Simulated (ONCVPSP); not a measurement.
# Indium: generating and testing an ONCV potential

Aim: build the potential from the settings below, then test how well it stands in for the atom: other configurations, scattering, ghost states and the plane-wave cutoff that it needs.

Program: ONCVPSP 4.0.1.1 (patched build). Reference atom: LDA (Perdew-Wang 92), scalar-relativistic, spherical and spin-unpolarised. All values are calculated.

## 1. The atom and the settings

The settings as typed:

```
element                 : indium (In, Z = 49)
type                    : optimised norm-conserving Vanderbilt (ONCV)
frozen core             : [Ar] 3d10
valence charge          : 21
reference configuration : 4s2 4p6 4d10 5s2 5p1
partial waves           : 4s+5s: rc 1.55 bohr, ncon 3, nbas 7, qcut 9.6 1/bohr, 3 projectors, debl 0.5 Ha; 4p+5p: rc 1.40 bohr, ncon 4, nbas 9, qcut 9.9 1/bohr, 2 projectors; 4d: rc 1.00 bohr, ncon 3, nbas 7, qcut 9.1 1/bohr, 3 projectors, debl 1.5 Ha
local potential         : polynomial inside 0.95 bohr (lpopt 3, dvloc0 -1 Ha)
core correction         : Teter function, fcfact 2, rcfact 1.1
```

An earlier all-electron run gives the scale for the radii.

All-electron outer shells of the reference configuration (LDA (PZ), scalar-relativistic, ld1.x):

```json
{"shell": "3p", "level (eV)": "-648.74", "outermost node (bohr)": "0.14", "outermost maximum (bohr)": "0.31"}
{"shell": "3d", "level (eV)": "-433.01", "outermost node (bohr)": "–", "outermost maximum (bohr)": "0.26"}
{"shell": "4s", "level (eV)": "-119.46", "outermost node (bohr)": "0.41", "outermost maximum (bohr)": "0.77"}
{"shell": "4p", "level (eV)": "-78.05", "outermost node (bohr)": "0.42", "outermost maximum (bohr)": "0.82"}
{"shell": "4d", "level (eV)": "-18.71", "outermost node (bohr)": "0.40", "outermost maximum (bohr)": "0.94"}
{"shell": "5s", "level (eV)": "-8.49", "outermost node (bohr)": "1.02", "outermost maximum (bohr)": "2.13"}
{"shell": "5p", "level (eV)": "-2.70", "outermost node (bohr)": "1.14", "outermost maximum (bohr)": "2.85"}
```

## 2. The generation run

Input file In.dat:

```
# ATOM AND REFERENCE CONFIGURATION
# atsym  z   nc   nv     iexc    psfile
  In 49.00    6    5  -001012      upf
#
#   n    l    f
    1    0    2.00
    2    0    2.00
    2    1    6.00
    3    0    2.00
    3    1    6.00
    3    2   10.00
    4    0    2.00
    4    1    6.00
    4    2   10.00
    5    0    2.00
    5    1    1.00
#
# PSEUDOPOTENTIAL AND OPTIMIZATION
# lmax
    2
#
#   l,   rc,      ep,       ncon, nbas, qcut
    0    1.55    0.00    3    7    9.60
    1    1.40    0.00    4    9    9.90
    2    1.00    0.00    3    7    9.10
#
# LOCAL POTENTIAL
# lloc, lpopt,  rc(5),   dvloc0
    4    3    0.95   -1.00
#
# VANDERBILT-KLEINMAN-BYLANDER PROJECTORs
# l, nproj, debl
    0    3    0.50
    1    2    0.90
    2    3    1.50
#
# MODEL CORE CHARGE
# icmod, fcfact, rcfact
    3    2.00    1.10
#
# LOG DERIVATIVE ANALYSIS
# epsh1, epsh2, depsh
   -6.00    5.00    0.04
#
# OUTPUT GRID
# rlmax, drl
    6.00    0.01
#
# TEST CONFIGURATIONS
# ncnf
    4
# nvcnf
#   n    l    f
    5
    4    0    2.00
    4    1    6.00
    4    2   10.00
    5    0    2.00
    5    1    0.00
#
    5
    4    0    2.00
    4    1    6.00
    4    2   10.00
    5    0    1.00
    5    1    0.00
#
    5
    4    0    2.00
    4    1    6.00
    4    2   10.00
    5    0    0.00
    5    1    0.00
#
    5
    4    0    2.00
    4    1    6.00
    4    2    9.00
    5    0    0.00
    5    1    0.00
#
```

The run is started by

```console
$ oncvpsp.x < In.dat > In.out
```

The output, In.out (without the consistency checks and plot data):

```text
ONCVPSP  (Optimized Norm-Conservinng Vanderbilt PSeudopotential)
scalar-relativistic version 4.0.1.1, modified

#   n    l    f        energy (Ha)
    1    0    2.00    -1.0187332E+03
    2    0    2.00    -1.5256709E+02
    2    1    6.00    -1.3702277E+02
    3    0    2.00    -2.8931181E+01
    3    1    6.00    -2.3840476E+01
    3    2   10.00    -1.5912643E+01
    4    0    2.00    -4.3903327E+00
    4    1    6.00    -2.8683547E+00
    4    2   10.00    -6.8785574E-01
    5    0    2.00    -3.1170944E-01
    5    1    1.00    -9.9150108E-02

Reference configufation results
  iterations    23
  all-electron total energy (Ha)   -5.87644709D+03

Begin loop to  construct optimized pseudo wave functions
and semi-local pseudopoentials for all angular momenta

   Wellstate for l =  0  n =  6
     eigenvalue =   0.1883
     asymptotic potential =   0.6883
     half-point radius =  7.4472

Calculating optimized projector #   1

 for l=   0

    Fraction of norm inside rc  0.979989
    Optimizing pswf for qcut=   9.59 a_B^-1,  ecut=  45.98 Ha
    Residual kinetic energy error=  9.33D-08 Ha

    Energy error per electron        Cutoff
         Ha          eV             Ha
         0.01000     0.27211       21.58
         0.00100     0.02721       28.76
         0.00010     0.00272       34.21
         0.00001     0.00027       38.47

Calculating optimized projector #   2

 for l=   0

    Fraction of norm inside rc  0.102458
    Optimizing pswf for qcut=   9.59 a_B^-1,  ecut=  45.98 Ha
    Residual kinetic energy error=  5.73D-08 Ha

    Energy error per electron        Cutoff
         Ha          eV             Ha
         0.01000     0.27211       16.49
         0.00100     0.02721       26.00
         0.00010     0.00272       32.73
         0.00001     0.00027       37.53

Calculating optimized projector #   3

 for l=   0

    Fraction of norm inside rc  0.042053
    Optimizing pswf for qcut=   9.59 a_B^-1,  ecut=  45.98 Ha
    Residual kinetic energy error=  2.87D-08 Ha

    Energy error per electron        Cutoff
         Ha          eV             Ha
         0.01000     0.27211        7.39
         0.00100     0.02721       23.46
         0.00010     0.00272       30.78
         0.00001     0.00027       36.26

Calculating optimized projector #   1

 for l=   1

    Fraction of norm inside rc  0.916059
    Optimizing pswf for qcut=   9.90 a_B^-1,  ecut=  49.01 Ha
    Residual kinetic energy error=  5.50D-07 Ha

    Energy error per electron        Cutoff
         Ha          eV             Ha
         0.01000     0.27211       17.06
         0.00100     0.02721       21.05
         0.00010     0.00272       34.43
         0.00001     0.00027       41.84

Calculating optimized projector #   2

 for l=   1

    Fraction of norm inside rc  0.024794
    Optimizing pswf for qcut=   9.90 a_B^-1,  ecut=  49.01 Ha
    Residual kinetic energy error=  3.16D-07 Ha

    Energy error per electron        Cutoff
         Ha          eV             Ha
         0.01000     0.27211       12.08
         0.00100     0.02721       16.89
         0.00010     0.00272       22.85
         0.00001     0.00027       39.05

   Wellstate for l =  2  n =  5
     eigenvalue =   0.8121
     asymptotic potential =   1.3121
     half-point radius =  3.2916

   Wellstate for l =  2  n =  6
     eigenvalue =   2.3121
     asymptotic potential =   2.8121
     half-point radius =  3.3140

Calculating optimized projector #   1

 for l=   2

    Fraction of norm inside rc  0.412363
    Optimizing pswf for qcut=   9.09 a_B^-1,  ecut=  41.29 Ha
    Residual kinetic energy error=  7.63D-04 Ha

    Energy error per electron        Cutoff
         Ha          eV             Ha
         0.01000     0.27211       31.81
         0.00100     0.02721       40.25
         0.00010     0.00272      110.00
         0.00001     0.00027      229.94

Calculating optimized projector #   2

 for l=   2

    Fraction of norm inside rc  0.073654
    Optimizing pswf for qcut=   9.09 a_B^-1,  ecut=  41.29 Ha
    Residual kinetic energy error=  2.79D-04 Ha

    Energy error per electron        Cutoff
         Ha          eV             Ha
         0.01000     0.27211       27.27
         0.00100     0.02721       36.73
         0.00010     0.00272       44.83
         0.00001     0.00027       76.02

Calculating optimized projector #   3

 for l=   2

    Fraction of norm inside rc  0.055800
    Optimizing pswf for qcut=   9.09 a_B^-1,  ecut=  41.29 Ha
    Residual kinetic energy error=  5.08D-04 Ha

    Energy error per electron        Cutoff
         Ha          eV             Ha
         0.01000     0.27211       28.74
         0.00100     0.02721       38.61
         0.00010     0.00272       46.92
         0.00001     0.00027       54.86

Construct Vanderbilt / Kleinmman-Bylander projectors

B matrix Hermiticity error, ll=   0
   1   2    6.5246E-04
   1   3   -4.5970E-04
   2   3    1.7942E-05

  Orthonormal projector coefficients  1.8774E+01  5.0924E+00  4.6589E-01

B matrix Hermiticity error, ll=   1
   1   2    2.7350E-04

  Orthonormal projector coefficients  9.4092E+00  1.9248E+00

B matrix Hermiticity error, ll=   2
   1   2    2.0942E-04
   1   3   -4.0073E-04
   2   3    9.3968E-05

  Orthonormal projector coefficients -1.9454E+02  2.5600E+00  6.1656E-01

Model core correction analysis
  based on d2Exc/dn_idn_j

d2excae - all-electron derivatives

   -3.202098D-02   -2.941288D-02   -2.138805D-02   -2.326859D-03
   -1.001743D-03
   -2.941296D-02   -2.791423D-02   -2.166078D-02   -2.888002D-03
   -1.153349D-03
   -2.138819D-02   -2.166086D-02   -2.028041D-02   -6.805777D-03
   -3.002192D-03
   -2.326864D-03   -2.887956D-03   -6.805229D-03   -2.381030D-02
   -1.938628D-02
   -1.001755D-03   -1.153349D-03   -3.001944D-03   -1.938194D-02
   -2.459310D-02

d2excps - pseudofunction derivatives with no core correction

   -4.265811D-02   -3.534656D-02   -2.378165D-02   -3.397943D-03
   -1.340536D-03
   -3.534710D-02   -3.266757D-02   -2.443629D-02   -3.419381D-03
   -1.386027D-03
   -2.378195D-02   -2.443643D-02   -2.226707D-02   -6.969301D-03
   -3.111903D-03
   -3.398135D-03   -3.419356D-03   -6.968755D-03   -2.391054D-02
   -1.941447D-02
   -1.340587D-03   -1.386036D-03   -3.111656D-03   -1.941012D-02
   -2.460465D-02

rms 2nd derivative error    3.100101E-03

rmatch, rhocmatch    0.5591   37.7994

Teter function model core charge with specified parameters

d2excps - pseudofunction derivatives with core correction

   -3.708368D-02   -3.286311D-02   -2.298298D-02   -2.871093D-03
   -1.212266D-03
   -3.286323D-02   -3.129465D-02   -2.392707D-02   -3.192071D-03
   -1.316902D-03
   -2.298315D-02   -2.392717D-02   -2.205323D-02   -6.899227D-03
   -3.087055D-03
   -2.871119D-03   -3.192033D-03   -6.898681D-03   -2.386038D-02
   -1.940263D-02
   -1.212287D-03   -1.316907D-03   -3.086808D-03   -1.939828D-02
   -2.460114D-02

rms 2nd derivative error    1.792472E-03

Pseudoatom total energy -190.724122

Diagnostic tests using Vanderbilt-Kleinman-Bylander pseudopotentials
  1 or more projectors used as specified by nproj input data

   l    rcore       rmatch      e in        delta e   norm test  slope test

   0   1.5550539   1.6022688  -4.3903327   0.0000046   1.0002754   1.0002468
   0   1.5550539   1.6022688  -0.3117094   0.0000064   1.0000476   1.0000255
   0   1.5550539   1.6022688   0.1882906   0.0000418   1.0002419   1.0002419

   1   1.4046877   1.4473371  -2.8683547  -0.0000004   1.0002165   1.0002230
   1   1.4046877   1.4473371  -0.0991501   0.0000060   1.0000776   1.0000653

   2   1.0048306   1.0353395  -0.6878557  -0.0000308   1.0001270   0.9999541
   2   1.0048306   1.0353395   0.8121443   0.0000177   1.0004086   1.0004086
   2   1.0048306   1.0353395   2.3121442   0.0000416   1.0005284   1.0005284

 Testing for bound ghosts
   n   l    E NL Schr. Eq   E Basis Diag.   E Cutoff

   1   0       -4.390328       -4.390325    109.74
   2   0       -0.311703       -0.274339    109.74

   2   1       -2.868355       -2.868352    201.08
   3   1       -0.099144        0.076754    201.08

       2                      -86.336721    340.24  WARNING - GHOST(-)
   3   2       -0.687887       -0.666972    340.24

 Testing for highly-localized positive-energy ghosts
       l    <radius>/rc     E Basis Diag.   E Cutoff

       0        0.657499       16.614056    109.74  WARNING - GHOST(+)

       2        0.507194      105.232551    340.24  WARNING - GHOST(+)

Test configuration 0

   n   l     f        eae           eps        diff
   1   0  2.0000-1018.73317002
   2   0  2.0000 -152.56709175
   2   1  6.0000 -137.02277039
   3   0  2.0000  -28.93118056
   3   1  6.0000  -23.84047632
   3   2 10.0000  -15.91264347
   4   0  2.0000   -4.39033271   -4.39032810    4.61D-06
   4   1  6.0000   -2.86835474   -2.86835517   -4.32D-07
   4   2 10.0000   -0.68785574   -0.68788652   -3.08D-05
   5   0  2.0000   -0.31170944   -0.31170305    6.39D-06
   5   1  1.0000   -0.09915011   -0.09914410    6.01D-06

    Total energies and differences
      AE_ref= -5.87644709D+03  AE_tst= -5.87644709D+03  dif=  0.00D+00
      PS_ref= -1.90724122D+02  PS_tst= -1.90724122D+02  dif= -9.95D-13
      PSP excitation error=  9.95D-13

Test configuration 1

   n   l     f        eae           eps        diff
   1   0  2.0000-1019.01264855
   2   0  2.0000 -152.84497095
   2   1  6.0000 -137.30084937
   3   0  2.0000  -29.20893365
   3   1  6.0000  -24.11824509
   3   2 10.0000  -16.19032424
   4   0  2.0000   -4.66820987   -4.66822575   -1.59D-05
   4   1  6.0000   -3.14633634   -3.14634692   -1.06D-05
   4   2 10.0000   -0.96492445   -0.96496263   -3.82D-05
   5   0  2.0000   -0.56235189   -0.56234136    1.05D-05

    Total energies and differences
      AE_ref= -5.87644709D+03  AE_tst= -5.87624171D+03  dif=  2.05D-01
      PS_ref= -1.90724122D+02  PS_tst= -1.90518703D+02  dif=  2.05D-01
      PSP excitation error= -4.03D-05

Test configuration 2

   n   l     f        eae           eps        diff
   1   0  2.0000-1019.40825158
   2   0  2.0000 -153.23585526
   2   1  6.0000 -137.69202763
   3   0  2.0000  -29.60032139
   3   1  6.0000  -24.50962038
   3   2 10.0000  -16.58139384
   4   0  2.0000   -5.05944798   -5.06043762   -9.90D-04
   4   1  6.0000   -3.53737936   -3.53777489   -3.96D-04
   4   2 10.0000   -1.35093552   -1.35099102   -5.55D-05
   5   0  1.0000   -0.88648238   -0.88655788   -7.55D-05

    Total energies and differences
      AE_ref= -5.87644709D+03  AE_tst= -5.87551938D+03  dif=  9.28D-01
      PS_ref= -1.90724122D+02  PS_tst= -1.89796222D+02  dif=  9.28D-01
      PSP excitation error= -1.91D-04

Test configuration 3

psatom: WARNING lschvkbb convergence error n,l,iter=   3   1   5
ea(ii),et,emin,emax -1.175349E-01 -1.292884E-01 -1.292884E-01 -1.292884E-01
run_config: WARNING for fully non-local PS atom, stg. 1
 WARNING no output for configuration 4

Test configuration 4

psatom: WARNING lschvkbb convergence error n,l,iter=   3   1   3
ea(ii),et,emin,emax -9.914410E-02 -1.090585E-01 -1.090585E-01 -1.090585E-01
run_config: WARNING for fully non-local PS atom, stg. 1
 WARNING no output for configuration 5
```

Wall time 3.5 s (1 thread of AMD EPYC 9R45, shared host).

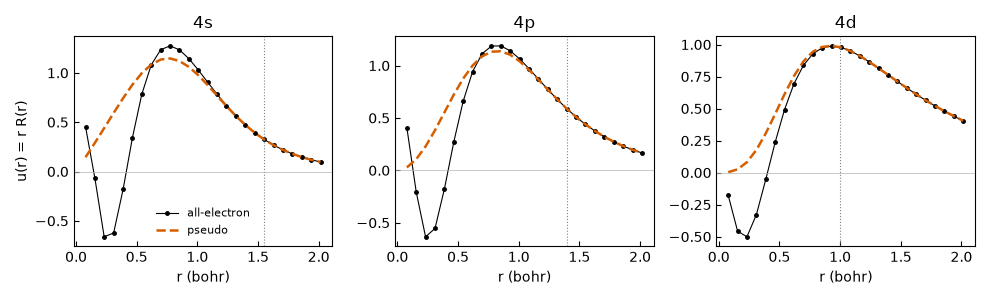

All-electron and pseudo partial waves (4s, 4p, 4d), with the matching radii dotted. The curves join 26 sampled radii, too few to resolve the innermost nodes.

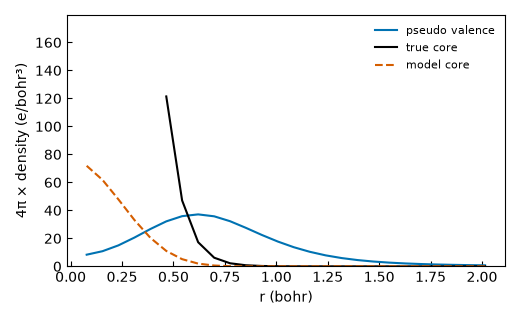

Valence density, true core and model core. The true core is left out near the nucleus, where the program caps it.

## 3. The configuration tests of the same run

2 tests gave no usable energy difference (4s2 4p6 4d10 5s0 5p0; 4s2 4p6 4d9 5s0 5p0).

Excitation and ionisation energies from 4s2 4p6 4d10 5s2 5p1, with the error of the potential.

| valence configuration | charge | ΔE all-electron (eV) | error AE − PS (meV) |
| --- | --- | --- | --- |
| 4s2 4p6 4d10 5s2 5p0 | +1 | 5.589 | -1.1 |
| 4s2 4p6 4d10 5s1 5p0 | +2 | 25.244 | -5.2 |

## 4. Logarithmic derivatives

Taken from the files of the generation run. The phase is arctan(r·R′/R) of the radial function R, unwrapped, with energies in Ha. A pole is an energy at which the radial function vanishes at the test radius. The pseudo phase is shifted by a multiple of π to meet the all-electron one at the reference energy. Levels narrower than the energy grid can be missing from the poles. The last column is the largest difference on the grid between −0.5 and +0.5 Ha.

| channel | radius (bohr) | reference (Ha) | poles AE | poles PS | window around the reference with phases within 0.05 rad (Ha) | largest difference near zero (rad) |
| --- | --- | --- | --- | --- | --- | --- |
| s | 1.57 | -0.31 | -4.14 | -4.14 | the whole range | 0.000 |
| p | 1.42 | -0.10 | -2.08 | -2.08 | the whole range | 0.000 |
| d | 1.02 | -0.69 | none | none | the whole range | 0.000 |

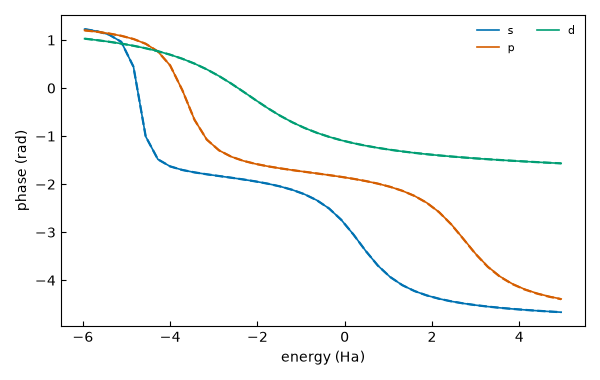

Phases by channel: all-electron solid, pseudo dashed.

## 5. Plane-wave cutoff and ghosts

From the same output: the cutoffs (Ha) at which the residual kinetic energy of the hardest occupied pseudo-wave falls to 1 and 0.1 mHa per electron are 40 Ha and 110 Ha.

The program's own ghost test: GHOST(-) flagged for d at -2349.3 eV; GHOST(+) flagged for s at 452.1 eV, d at 2863.5 eV.

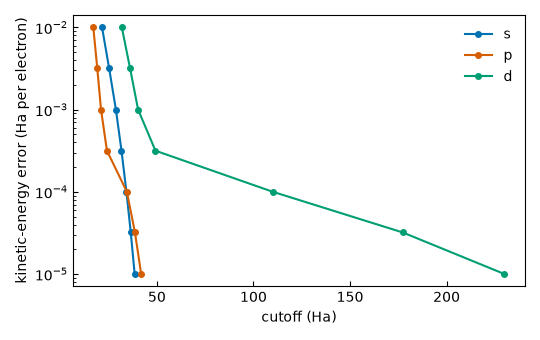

Convergence profile of the first projector's wave in each channel.

## 6. Outcome

```
                                                quantity                                                  value
  cutoffs for 1 and 0.1 mHa per electron, occupied waves                                       40 Ha and 110 Ha
                                            bound ghosts                                       d at -2349.34 eV
                                          GHOST(+) flags                              s at 452 eV, d at 2864 eV
                            largest test error (AE − PS)  -5.2 meV, for 4s2 4p6 4d10 5s1 5p0 (2 tests unsolved)
largest phase difference near zero energy, channels read                                              0.000 rad
 rms error of d²Exc/dn², without and with the model core                                      3.10 and 1.79 mHa
```

A bound ghost (d) makes it unfit for use: electrons can fall into a state that the atom doesn't have. The worst unpolarised test, 4s2 4p6 4d10 5s1 5p0, is off by 5.2 meV on 25.2 eV; by total energies transferability rates as good where solved. Atomic tests can pass in spite of a ghost, since they solve only for the levels asked. Of the tests 2 gave no usable energy difference, which is a warning in itself. The potential is hard: the looser tolerance needs 40 Ha. The tighter tolerance needs 110 Ha, and converged work needs a cutoff nearer that. At the looser tolerance the 4d wave is the slowest; 4s needs 29 Ha. Near zero energy the phases of the channels with partial waves agree within 0.001 rad. The program also flags highly localised states, GHOST(+) (s, d). These are tests on the free atom; a crystal test is still owed.
